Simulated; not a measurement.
**Ba8Si5Sn3 (Sn on 38 % of the Si sites, one arrangement): unfolded bands**

How much of the parent's band structure survives the second element in Ba8Si5Sn3 (Sn on 38 % of the Si sites, one arrangement)? Spin–orbit coupling is left out of the bands unless a step names it.

Main program and level: unnamed code; DFT, PBE, plane-wave PAW, default files, scalar-relativistic.

The structure was built from a prototype and need not be the compound's stable phase.

## 1. The structure

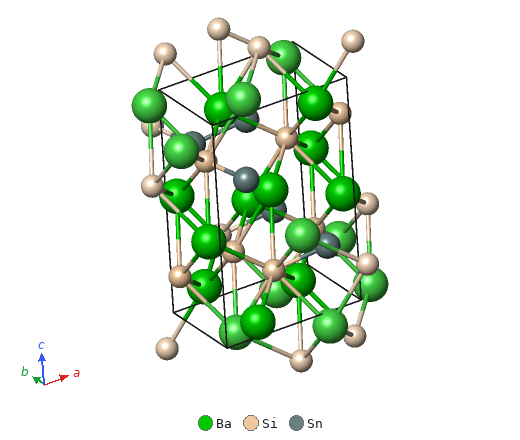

The cell as given, slightly off an axis (barium green, silicon light orange, tin teal). Some periodic images of atoms are drawn too.

## 2. Relaxing the atoms

Atoms near a foreign or missing neighbour move off the ideal sites, so they are relaxed first.

The input, input.yaml:

```yaml
crystal:
  lattice:
    - [-2.566875, 6.06875, -4.325625]
    - [-2.566875, 6.06875, 4.325625]
    - [7.700625, 6.06875, 0.0]
  atoms:
    - { symbol: Ba, position: [0.52, 0.77, 0.43] }
    - { symbol: Ba, position: [0.77, 0.02, 0.93] }
    - { symbol: Ba, position: [0.02, 0.27, 0.43] }
    - { symbol: Ba, position: [0.27, 0.52, 0.93] }
    - { symbol: Ba, position: [0.73, 0.48, 0.07] }
    - { symbol: Ba, position: [0.98, 0.73, 0.57] }
    - { symbol: Ba, position: [0.23, 0.98, 0.07] }
    - { symbol: Ba, position: [0.48, 0.23, 0.57] }
    - { symbol: Si, position: [0.2965, 0.5465, 0.281] }
    - { symbol: Sn, position: [0.5465, 0.7965, 0.781] }
    - { symbol: Sn, position: [0.7965, 0.0465, 0.281] }
    - { symbol: Si, position: [0.0465, 0.2965, 0.781] }
    - { symbol: Si, position: [0.9535, 0.7035, 0.219] }
    - { symbol: Sn, position: [0.2035, 0.9535, 0.719] }
    - { symbol: Si, position: [0.4535, 0.2035, 0.219] }
    - { symbol: Si, position: [0.7035, 0.4535, 0.719] }
kpoints:
  mp_grid: { grid: [4, 4, 4] }
scf:
  occupations: { method: fermi_dirac, width: 0.05 }
  n_extra_bands: 18
hamiltonian:
  xc: pbe
  pseudopotentials: { kind: paw }
output:
  forces: true
relax:
  f_tol: 0.04
  max_steps: 40
```

The run is started by

```
> dft run input.yaml --threads 4 --pin off --max-ram 12288MiB --backend cpu --events-out ev --progress --plain --runs-dir out
```

Numbers of over 12 decimals in the logs are rounded to 6 here.

The log of the run:

```text
scf.n_extra_bands = 18 over 71 filled bands (N_el = 142.0): the run solves 89 bands
Engine: dft, aarch64-unknown-linux-gnu
Pseudopotentials: kind: paw
Pseudopotential: Ba, paw, valence charge 10, recommended cutoff 420 eV (normal), Ba.paw
Pseudopotential: Si, paw, valence charge 4, recommended cutoff 420 eV (normal), Si.paw
Pseudopotential: Sn, paw, valence charge 14, recommended cutoff 420 eV (normal), Sn.paw
Functional definition: PBE
  parameter kappa = 0.804
  parameter beta = 0.066725
  exchange = pbe_x(kappa = kappa, mu = beta*pi^2/3)
  correlation = pbe_c(beta = beta)
Crystal: 16 atoms, lattice volume = 539.067 Å³
Basis set: ecut = 420 eV, 10557 PW (Γ), exchange–correlation on 108×108×144 points (8 copies of the dense FFT grid, shifted against one another)
Bands: 89, of which v1, the nominal top of the filled ones, is band 71 counted from 1 (70 counted from 0)
Symmetry: 1 space group operations
Space group: P1 (ITA 1), of the structure as read, at distance tolerance 8.1e-5 Å
k-points: 36 of 64 (time reversal used)
Non-local potential: Ba, projectors of the file, l = 0: 3, l = 1: 2, l = 2: 2, l = 3: 2
Non-local potential: Si, projectors of the file, l = 0: 2, l = 1: 2, l = 2: 2
Non-local potential: Sn, projectors of the file, l = 0: 2, l = 1: 2, l = 2: 2, l = 3: 2
PAW form: soft (Blöchl's): semilocal exchange-correlation on the pseudo side does not see the compensation charge
PAW one-centre angular grid: Ba, 194 points (default); XC on 64 Gauss nodes
PAW one-centre angular grid: Si, 110 points (default); XC on 64 Gauss nodes
PAW one-centre angular grid: Sn, 590 points (default); XC on 64 Gauss nodes
Initial density: superposition of atomic densities (neutral atoms: chi_scale 0, normalization atom), corrected by the library's trained network
Initial wavefunctions: pseudopotential atomic-orbital guess
Functional: x = pbe(κ = 0.804, μ = 0.219515), c = pbe(β = 0.066725)
SCF iter   1: F=—  HF=-68855.619629 eV  |F-HF|=—  |Δ(HF+E_count)|=         —  Δρ=1.58e-3  dr2=2.60e-2  ethr=1.77e-3  ⟨swp⟩=11.2  Hψ=18908  notcnv=0  defer=34
preconditioner: auto → Kerker (q_TF=auto, 2.184 Å⁻¹)  [metal: Δε(μ)=0.038 eV  Ē_g=9.929 eV  σ=0.050 eV  W_gap=0.19  n_scr=90 (ndim 8)  ℏωp=15.7 eV  f_vac=0.000  D(μ)=5.13/eV (n_scr^D=18)]
SCF iter   2: F=—  HF=-68855.619836 eV  |F-HF|=—  |Δ(HF+E_count)|=   2.06e-4  Δρ=1.06e-3  dr2=1.34e-2  ethr=1.83e-5  ⟨swp⟩=2.2  Hψ=6404  notcnv=0  defer=72
SCF iter   3: F=—  HF=-68855.619249 eV  |F-HF|=—  |Δ(HF+E_count)|=   5.87e-4  Δρ=2.10e-4  dr2=9.08e-4  ethr=9.42e-6  ⟨swp⟩=2.0  Hψ=3929  notcnv=0  defer=72
SCF iter   4: F=—  HF=-68855.619203 eV  |F-HF|=—  |Δ(HF+E_count)|=   4.63e-5  Δρ=1.04e-4  dr2=2.32e-4  ethr=6.39e-7  ⟨swp⟩=2.8  Hψ=5336  notcnv=0  defer=72
iter 5 did not close the SCF: its close was put off for the readings that it lacked (scf_convergence_deferred on its scf_iter line)
SCF iter   5: F=-68855.619184 eV  HF=-68855.619194 eV  |F-HF|=1.02e-5  |Δ(HF+E_count)|=   8.72e-6  Δρ=4.37e-5  dr2=2.55e-5  ethr=1.63e-7  ⟨swp⟩=2.3  Hψ=5341  notcnv=0  defer=72
SCF iter   6: F=-68855.619191 eV  HF=-68855.619192 eV  |F-HF|=1.13e-6  |Δ(HF+E_count)|=   1.47e-6  Δρ=1.48e-5  dr2=2.93e-6  ethr=1.80e-8  ⟨swp⟩=2.8  Hψ=11948  notcnv=0
SCF 1 converged in 6 iterations: F = -68855.619191 eV  dr2 = 2.93e-6
  greatest PAW one-centre occupation: 0.990 electrons in one spin orbital (limit 2), on the Sn atom at site 10 (counted from 0), in its partial waves of l = 2
relax step   1: F+E_penalty+E_count = -68855.61919128 eV  Δ(F+E_penalty+E_count) = +0.000e0 eV  max|allowed force component| = 1.539e0 eV/Å  Δτ_max = 0.0000 Å  (6 SCF iters, dr2 threshold 4.00e-5 eV, accepted)
Initial density: handed on by an earlier stage of this run
Initial wavefunctions: those handed on with the density
iter 1 solved again at ethr=3.88e-4 eV; its pass at ethr=3.10e-3 eV (dr2=5.51e-1 eV) is discarded
SCF iter   1: F=—  HF=-68856.320850 eV  |F-HF|=—  |Δ(HF+E_count)|=         —  Δρ=6.29e-3  dr2=5.55e-1  ethr=3.88e-4  ⟨swp⟩=1.1  Hψ=14960  notcnv=0  defer=135
preconditioner: auto → Kerker (q_TF=auto, 2.184 Å⁻¹)  [metal: Δε(μ)=0.020 eV  Ē_g=9.907 eV  σ=0.050 eV  W_gap=0.10  n_scr=90 (ndim 8)  ℏωp=15.7 eV  f_vac=0.000  D(μ)=5.20/eV (n_scr^D=18)]
SCF iter   2: F=—  HF=-68856.234818 eV  |F-HF|=—  |Δ(HF+E_count)|=   8.60e-2  Δρ=3.49e-3  dr2=2.09e-1  ethr=3.88e-4  ⟨swp⟩=2.0  Hψ=3318  notcnv=0  defer=135
SCF iter   3: F=—  HF=-68856.196828 eV  |F-HF|=—  |Δ(HF+E_count)|=   3.80e-2  Δρ=5.10e-4  dr2=6.11e-3  ethr=1.47e-4  ⟨swp⟩=3.1  Hψ=6168  notcnv=0  defer=139
SCF iter   4: F=—  HF=-68856.196450 eV  |F-HF|=—  |Δ(HF+E_count)|=   3.78e-4  Δρ=2.44e-4  dr2=1.63e-3  ethr=4.30e-6  ⟨swp⟩=2.0  Hψ=3452  notcnv=0  defer=156
SCF iter   5: F=—  HF=-68856.196249 eV  |F-HF|=—  |Δ(HF+E_count)|=   2.01e-4  Δρ=7.63e-5  dr2=1.02e-4  ethr=1.15e-6  ⟨swp⟩=2.0  Hψ=5324  notcnv=0  defer=156
SCF iter   6: F=-68856.196239 eV  HF=-68856.196243 eV  |F-HF|=3.95e-6  |Δ(HF+E_count)|=   5.89e-6  Δρ=2.44e-5  dr2=9.04e-6  ethr=7.04e-8  ⟨swp⟩=3.0  Hψ=11923  notcnv=0
SCF 2 converged in 6 iterations: F = -68856.196239 eV  dr2 = 9.04e-6
  greatest PAW one-centre occupation: 0.990 electrons in one spin orbital (limit 2), on the Sn atom at site 13 (counted from 0), in its partial waves of l = 2
relax step   2: F+E_penalty+E_count = -68856.19623907 eV  Δ(F+E_penalty+E_count) = -5.770e-1 eV  max|allowed force component| = 3.801e-1 eV/Å  Δτ_max = 0.1978 Å  (6 SCF iters, dr2 threshold 1.00e-4 eV, accepted)
SCF iter   1: F=—  HF=-68856.259266 eV  |F-HF|=—  |Δ(HF+E_count)|=         —  Δρ=1.42e-3  dr2=3.24e-2  ethr=2.75e-4  ⟨swp⟩=4.9  Hψ=6918  notcnv=0  defer=155
preconditioner: auto → Kerker (q_TF=auto, 2.184 Å⁻¹)  [metal: Δε(μ)=0.008 eV  Ē_g=9.918 eV  σ=0.050 eV  W_gap=0.04  n_scr=90 (ndim 8)  ℏωp=15.7 eV  f_vac=0.000  D(μ)=5.27/eV (n_scr^D=22)]
SCF iter   2: F=—  HF=-68856.255563 eV  |F-HF|=—  |Δ(HF+E_count)|=   3.70e-3  Δρ=8.38e-4  dr2=1.34e-2  ethr=2.28e-5  ⟨swp⟩=1.1  Hψ=3715  notcnv=0  defer=153
SCF iter   3: F=—  HF=-68856.253297 eV  |F-HF|=—  |Δ(HF+E_count)|=   2.27e-3  Δρ=1.60e-4  dr2=8.27e-4  ethr=9.47e-6  ⟨swp⟩=2.0  Hψ=3771  notcnv=0  defer=153
SCF iter   4: F=—  HF=-68856.253487 eV  |F-HF|=—  |Δ(HF+E_count)|=   1.90e-4  Δρ=7.13e-5  dr2=1.66e-4  ethr=5.83e-7  ⟨swp⟩=2.6  Hψ=4471  notcnv=0  defer=153
SCF iter   5: F=—  HF=-68856.253467 eV  |F-HF|=—  |Δ(HF+E_count)|=   1.99e-5  Δρ=2.86e-5  dr2=1.23e-5  ethr=1.17e-7  ⟨swp⟩=2.2  Hψ=5467  notcnv=0  defer=153
SCF iter   6: F=-68856.253466 eV  HF=-68856.253467 eV  |F-HF|=6.06e-7  |Δ(HF+E_count)|=   7.62e-7  Δρ=9.45e-6  dr2=1.58e-6  ethr=6.36e-9  ⟨swp⟩=4.8  Hψ=10492  notcnv=0
SCF 3 converged in 6 iterations: F = -68856.253466 eV  dr2 = 1.58e-6
relax step   3: F+E_penalty+E_count = -68856.25346592 eV  Δ(F+E_penalty+E_count) = -5.723e-2 eV  max|allowed force component| = 1.251e-1 eV/Å  Δτ_max = 0.0446 Å  (6 SCF iters, dr2 threshold 9.03e-6 eV, accepted)
SCF iter   1: F=—  HF=-68856.259942 eV  |F-HF|=—  |Δ(HF+E_count)|=         —  Δρ=9.27e-4  dr2=1.22e-2  ethr=7.22e-5  ⟨swp⟩=4.1  Hψ=6482  notcnv=0  defer=142
preconditioner: auto → Kerker (q_TF=auto, 2.184 Å⁻¹)  [metal: Δε(μ)=0.019 eV  Ē_g=9.918 eV  σ=0.050 eV  W_gap=0.09  n_scr=90 (ndim 8)  ℏωp=15.7 eV  f_vac=0.000  D(μ)=5.14/eV (n_scr^D=18)]
SCF iter   2: F=—  HF=-68856.258194 eV  |F-HF|=—  |Δ(HF+E_count)|=   1.75e-3  Δρ=5.47e-4  dr2=4.82e-3  ethr=8.60e-6  ⟨swp⟩=1.1  Hψ=3718  notcnv=0  defer=139
SCF iter   3: F=—  HF=-68856.257282 eV  |F-HF|=—  |Δ(HF+E_count)|=   9.12e-4  Δρ=1.01e-4  dr2=1.32e-4  ethr=3.39e-6  ⟨swp⟩=2.0  Hψ=5340  notcnv=0  defer=139
SCF iter   4: F=—  HF=-68856.257270 eV  |F-HF|=—  |Δ(HF+E_count)|=   1.28e-5  Δρ=3.97e-5  dr2=3.40e-5  ethr=9.27e-8  ⟨swp⟩=2.0  Hψ=3701  notcnv=0  defer=139
SCF iter   5: F=—  HF=-68856.257513 eV  |F-HF|=—  |Δ(HF+E_count)|=   2.43e-4  Δρ=1.23e-5  dr2=2.28e-6  ethr=2.39e-8  ⟨swp⟩=2.4  Hψ=4673  notcnv=0  defer=139
SCF iter   6: F=—  HF=-68856.257513 eV  |F-HF|=—  |Δ(HF+E_count)|=   1.35e-7  Δρ=4.41e-6  dr2=2.98e-7  ethr=1.61e-9  ⟨swp⟩=2.0  Hψ=5388  notcnv=0  defer=139
SCF iter   7: F=-68856.257513 eV  HF=-68856.257513 eV  |F-HF|=1.16e-8  |Δ(HF+E_count)|=   1.14e-9  Δρ=1.40e-6  dr2=3.10e-8  ethr=7.04e-11  ⟨swp⟩=5.0  Hψ=11774  notcnv=0
SCF 4 converged in 7 iterations: F = -68856.257513 eV  dr2 = 3.10e-8
relax step   4: F+E_penalty+E_count = -68856.25751296 eV  Δ(F+E_penalty+E_count) = -4.047e-3 eV  max|allowed force component| = 3.525e-2 eV/Å  Δτ_max = 0.0285 Å  (7 SCF iters, accepted)
SCF converged after 7 iterations
Free energy (F): -68856.257513 eV
Harris-Foulkes:  -68856.257513 eV  (|F-HF|=1.16e-8)
Internal energy: -68856.214826 eV  (E = F + TS)
E sigma→0 (E₀):  -68856.236169 eV
Entropy (-TS):   -0.042687 eV (-2.668 meV/atom)
Fermi energy:    8.612501 eV
--- Per-component energies (eV) ---
  E_band       = -661.047536
  E_kinetic    = 2113.499323
  E_local      = -6481.712730  (includes V_loc(G=0)·N_el)
  E_nonlocal   = 488.557181
  E_hartree    = 3099.727952
  E_xc         = -2770.019868
  E_vxc        = -1610.327190  (∫ρ·V_xc dr)
  E_paw        = -56782.587584  (= ΣΔE_a)
  E_vpaw       = -1370.519715  (= ΣTr[D̂ρ^β])
  E_aug_tail   = 0.000018  (compensation charges beyond the density's cutoff)
  E_ewald      = -8523.679119
  E_smearing   = -0.042687  (= −TS)
  E_closure    = 0.000000  (closes the sum)
  Σ components = -68856.257513   (vs F -68856.257513, Δ=0.00e0)
--- Forces (eV/Å), atoms counted from 1 ---
  atom   1  Ba    -0.00135379    -0.00174494    -0.00357656
  atom   2  Ba     0.00529240    -0.00694399    -0.00245711
  atom   3  Ba    -0.00912320    -0.00405157    -0.00093340
  atom   4  Ba    -0.00411704    -0.00227941    -0.00261896
  atom   5  Ba     0.00538406     0.00498264    -0.00308869
  atom   6  Ba     0.00419821     0.00769640     0.00086732
  atom   7  Ba    -0.00169187     0.00513102     0.00398284
  atom   8  Ba     0.00033735    -0.00266197     0.00776157
  atom   9  Si    -0.00259636    -0.00594565     0.00008312
  atom  10  Sn    -0.00397503    -0.03524652    -0.00188171
  atom  11  Sn     0.00249785    -0.01265680    -0.01785348
  atom  12  Si    -0.00300006    -0.00169193    -0.00510476
  atom  13  Si    -0.00001515     0.00490947     0.00703029
  atom  14  Sn     0.00041201     0.03434105     0.00686180
  atom  15  Si     0.00900619     0.01151835     0.01017044
  atom  16  Si    -0.00126760     0.00463667     0.00072614
  max |Σ_I F_I| component: 3.11e-5 eV/Å
--- Relaxed structure (4 steps of the walk, 4 accepted, 0 SCFs on fresh bases) ---
  F+E_penalty+E_count = -68856.25751296 eV   max|allowed force component| = 3.525e-2 eV/Å
  atoms:
    - { symbol: Ba, position: [0.525916, 0.766715, 0.422602] }
    - { symbol: Ba, position: [0.765395, 0.028268, 0.938828] }
    - { symbol: Ba, position: [0.020206, 0.283450, 0.428227] }
    - { symbol: Ba, position: [0.270042, 0.511552, 0.934256] }
    - { symbol: Ba, position: [0.731322, 0.479169, 0.071541] }
    - { symbol: Ba, position: [0.989670, 0.712115, 0.563826] }
    - { symbol: Ba, position: [0.228892, 0.978945, 0.072374] }
    - { symbol: Ba, position: [0.471264, 0.242786, 0.571008] }
    - { symbol: Si, position: [0.296159, 0.542855, 0.274118] }
    - { symbol: Sn, position: [0.564974, 0.796308, 0.782740] }
    - { symbol: Sn, position: [0.796932, 0.050683, 0.289322] }
    - { symbol: Si, position: [0.031539, 0.304881, 0.783218] }
    - { symbol: Si, position: [0.970094, 0.692072, 0.214955] }
    - { symbol: Sn, position: [0.186016, 0.952394, 0.712788] }
    - { symbol: Si, position: [0.438428, 0.216302, 0.220085] }
    - { symbol: Si, position: [0.713152, 0.441504, 0.720112] }
```

Elapsed: 2.2 min, on 4 threads of Arm Neoverse V2, shared host; peak memory 1.9 GiB.

The steps of the relaxation:

```
step  energy less that of the first step (eV)  largest force component (eV/Å)
   1                                   0.0000                          1.5386
   2                                  -0.5770                          0.3801
   3                                  -0.6343                          0.1251
   4                                  -0.6383                          0.0352
```

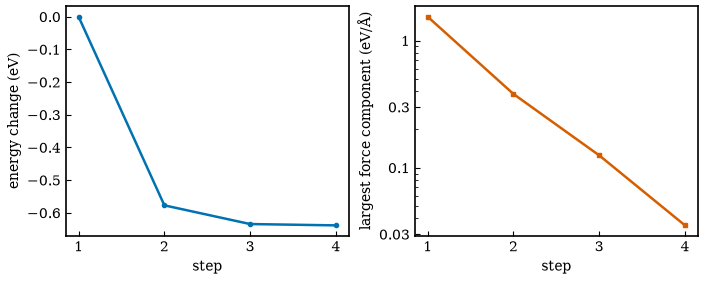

Energy and largest force along the relaxation.

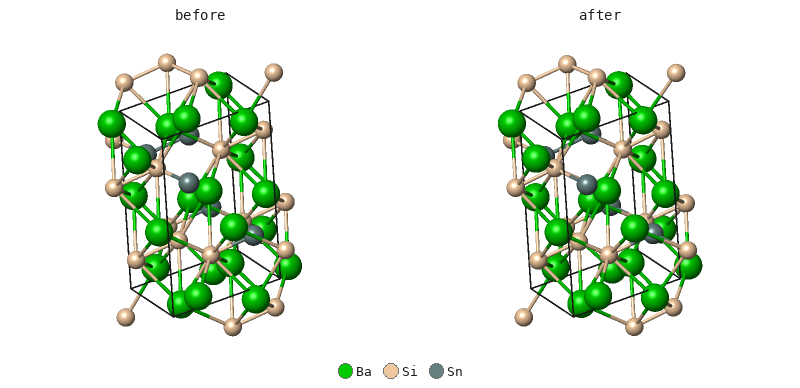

The structure before and after the relaxation, drawn at the same scale.

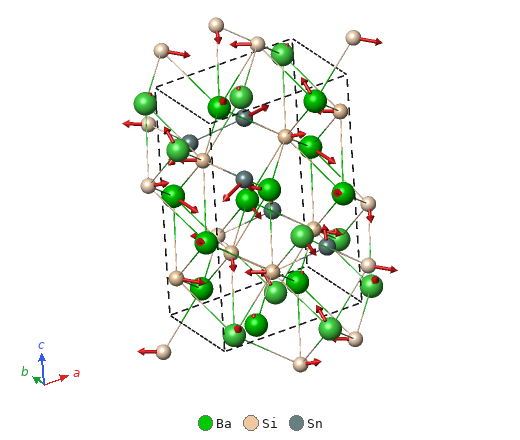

Displacements in the relaxation, exaggerated; the longest in the cell stands for 0.17 Å. Some periodic images of atoms are drawn too.

The atoms that moved most (Å):

```
atom      dx      dy      dz  length
Sn14   0.000  -0.151   0.071   0.166
 Ba6  -0.026  -0.087  -0.119   0.150
Sn10  -0.034   0.122  -0.081   0.150
Si13  -0.044   0.007  -0.121   0.129
Si15   0.014  -0.007   0.121   0.122
 Ba2   0.059   0.076   0.056   0.111
Si12   0.034  -0.026   0.101   0.110
 Ba3  -0.049   0.072   0.057   0.104
```

This step gave:

```
free energy             : -68856.2575 eV
energy at zero smearing : -68856.2362 eV
smearing term TS        : 0.04269 eV
Fermi energy            : 8.613 eV
symmetry operations     : 1
```

The relaxation ends 40 meV an atom lower, with a largest force component of 0.035 eV/Å.

[end of part 1 of 3]

[Logs are printed without paths, hosts, clocks, repeated set-up lines and the standing remarks that a program may print on its own settings, such as how far it seeks lower states.]

[Hosts, paths, dates, database ids (printed as entryN), source tags and the programs' standing remarks are cut or masked in the printed files.]

[Maps of the electrostatic potential energy from the program leave out the sawtooth potential of an applied field or a dipole correction, so their vacuum need not be flat; work functions include it.]
